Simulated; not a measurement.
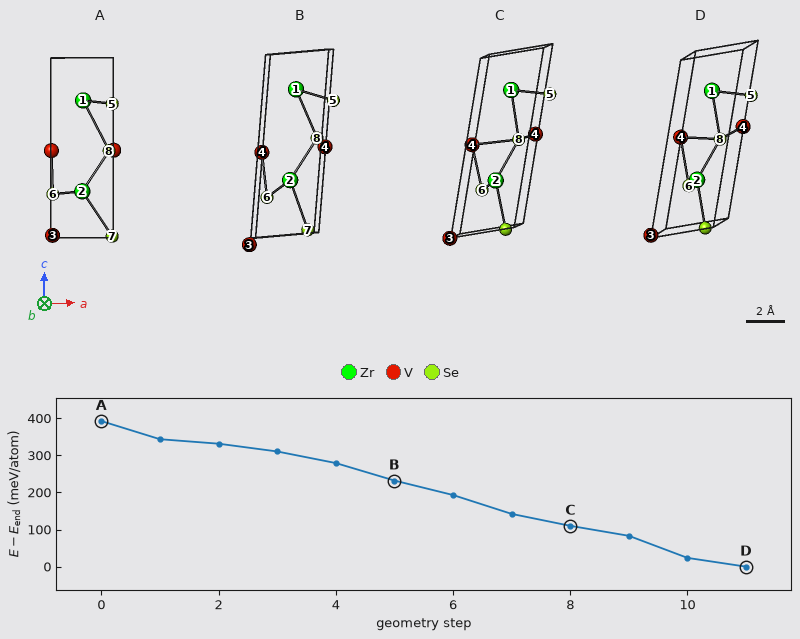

Frames of a relaxation of crystalline ZrVSe$_{2}$ (a generated structure, set up in P1) (coarse preliminary run), marked on the history of the run. Style: ball-and-stick. Shown: the cell of the calculation, along the b axis.

The calculation used DFT PBE, scalar-relativistic, plane waves, PAW. (plane-wave cutoff 420 eV; k-point mesh 6 × 4 × 2; occupations gaussian; smearing width 0.2 eV; collinear spin; cell and atoms relaxed; force threshold 0.025 eV/Å; at most 60 steps)

Describe the path.

Answer. The run was cut off at its time limit before the relaxation converged, so the last structure is only a point on the way. The largest moves relative to the cell, 0.90 Å, are those of Se5 and Se7. Se5 goes roughly along +a. By element the largest moves are Se 0.90 Å, V 0.30 Å, Zr 0.29 Å. The volume changes by −7.3 %, with a 3.359 → 3.458 Å (+2.9 %), b 4.808 → 4.881 Å (+1.5 %), c 9.701 → 9.775 Å (+0.8 %), α 89.8° → 76.7°, β 89.6° → 70.2°, γ 90.6° → 70.7°. Near-neighbour distances that change, for instance: V4–Se5 4.246 → 2.660 Å, Se6–Se7 3.192 → 4.726 Å, Zr1–Se5 2.925 → 4.295 Å, V3–Se6 4.002 → 2.668 Å. New bonds form, among them: V3–Se6 (4.00 → 2.67 Å), V3–Se7 (3.99 → 2.68 Å), V4–Se5 (4.25 → 2.66 Å), V4–Se8 (3.91 → 2.69 Å). Bonds break, among them: Zr1–Se5 (2.93 → 4.29 Å), Zr2–Se6 (3.08 → 4.30 Å), Zr2–Se7 (3.03 → 4.33 Å). Among the angles between lasting bonds that change: Zr2–Se6–V3 90.9° → 134.3°, Se6–V3–Se7 88.7° → 131.7°, Zr1–Se7–V3 95.1° → 134.6°. The space group stays P1 (No. 1). Over 11 geometry steps the energy falls by 393 meV per atom. Largest force component: 2.4 eV/Å at the start, 0.046 eV/Å at the end. Pressure: 1.56 GPa at the start and −0.22 GPa at the end. From step 0 to 5: V and Se atoms move most (0.56 Å), volume +1.7 %, energy −160 meV per atom. From step 5 to 8: Se8 moves most (0.58 Å), volume −2.5 %, energy −122 meV per atom. From step 8 to 11: V4 moves most (0.28 Å), volume −6.5 %, energy −110 meV per atom.

| step | E − E(0), meV/atom | largest force component, eV/Å | pressure, GPa | volume, Å³/atom |
| --- | --- | --- | --- | --- |
| 0 | 0.00 | 2.3870 | 1.56 | 19.584 |
| 1 | -48.95 | 0.6371 | 1.83 | 19.138 |
| 2 | -61.04 | 0.4295 | -0.37 | 19.776 |
| 3 | -81.99 | 0.3359 | -0.22 | 19.770 |
| 4 | -113.24 | 0.4370 | -0.71 | 19.893 |
| 5 | -160.37 | 0.5691 | -1.00 | 19.908 |
| 6 | -199.41 | 0.8266 | -0.25 | 19.767 |
| 7 | -250.28 | 0.6910 | 0.26 | 19.638 |
| 8 | -282.46 | 0.9069 | 0.58 | 19.419 |
| 9 | -309.40 | 1.3094 | -0.70 | 19.129 |
| 10 | -368.90 | 0.8629 | -0.05 | 18.406 |
| 11 | -392.57 | 0.0462 | -0.22 | 18.149 |

The PBE cell relaxation behind this (8 atoms in its input) was stopped at its time limit after 9.4 min of wall time on one thread of AMD EPYC 9R45 (Zen 5), with a peak memory of 0.8 GiB. The command was `dft run input.yaml --threads 1 --pin off --max-ram 2560MiB --backend cpu --events-out ev --progress --plain --runs-dir out`. The host was shared, so the time is rough. The program was a development build.
